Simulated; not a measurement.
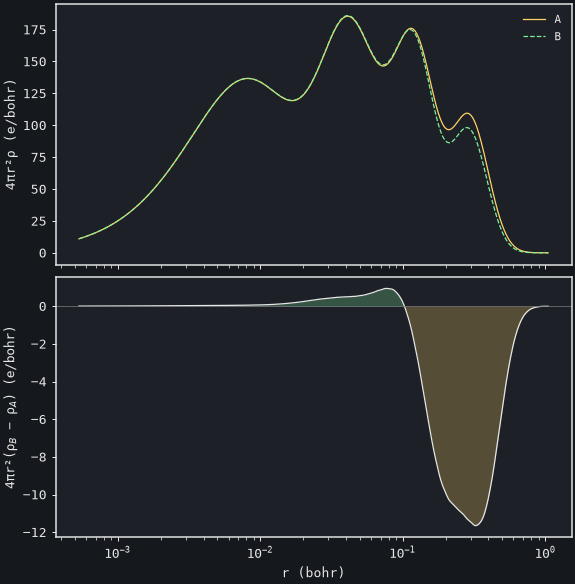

Two charge states of plutonium were computed: Pu⁴⁰⁺ in [Kr] 4d10 4f8; Pu⁴⁴⁺ in [Kr] 4d10 4f4. Theory: scalar-relativistic Kohn-Sham, PBE, spin-unpolarised, spherical densities, point nucleus (computed with the in-house radial solver).

The plot shows both radial densities and the radial density of run B less that of run A; on the logarithmic r axis, areas aren't charges.

Q: Which run is A and which is B? Where does the charge move?

Answer: A is Pu⁴⁰⁺ in [Kr] 4d10 4f8; B is Pu⁴⁴⁺ in [Kr] 4d10 4f4. B holds hardly more charge than A anywhere and 4.1 electrons fewer where it is negative (most at r = 0.33 bohr), a net change of −4. The energy of B less that of A is 7876 eV.

Timing: two timed runs behind this needed 0.15 s of wall time each, on one thread (processor not recorded).
